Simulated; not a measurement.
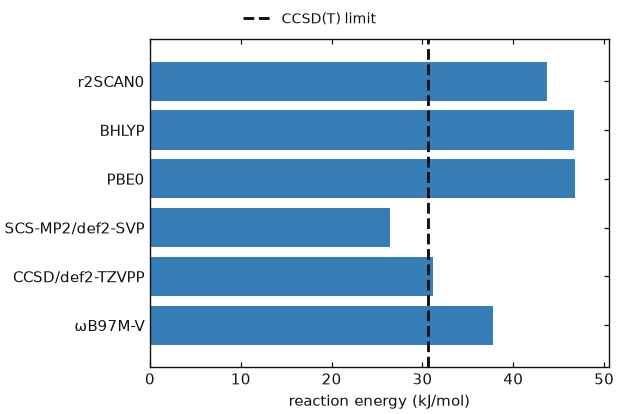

Electronic reaction energy of GeCl₄ ([Cl][Ge]([Cl])([Cl])[Cl]) + C₃H₉N (CC(C)N) → C₃H₈Cl₃GeN (CC(C)[NH][Ge]([Cl])([Cl])[Cl]) + HCl (Cl) (SMILES in brackets) at several levels (functionals in def2-TZVPP unless a basis is named), isolated molecules at PBE0-D4 triple-zeta geometries, minima by their frequencies, no zero-point or thermal terms. The line is frozen-core CCSD(T) at the basis limit (MP2 extrapolated from triple and quadruple zeta, plus CCSD(T) less MP2 in a smaller set). No dispersion term is added to r2SCAN0, BHLYP and PBE0. The distance of SCS-MP2/def2-SVP and CCSD/def2-TZVPP to the limit includes basis error.

What do zero-point energy and temperature add?

Answer. Zero-point change −12.5 kJ/mol; at 298.15 K and 1 bar the CCSD(T) limit plus thermal terms gives an enthalpy of reaction of 22.1 and a free energy of 20.4 kJ/mol (harmonic PBE0-D4 modes, ideal gas).

Give the values.

Answer.
| level | kJ/mol | less CCSD(T) limit |
| --- | --- | --- |
| r2SCAN0 | 43.7 | 13.1 |
| BHLYP | 46.7 | 16.1 |
| PBE0 | 46.8 | 16.1 |
| SCS-MP2/def2-SVP | 26.4 | −4.2 |
| CCSD/def2-TZVPP | 31.2 | 0.6 |
| ωB97M-V | 37.7 | 7.1 |
| CCSD(T) limit | 30.7 | 0.0 |

Known limits of this run: no scalar relativity up to krypton; outer-core shells are correlated without core-valence functions, which makes the correlated values less sure; one conformer of each flexible molecule.
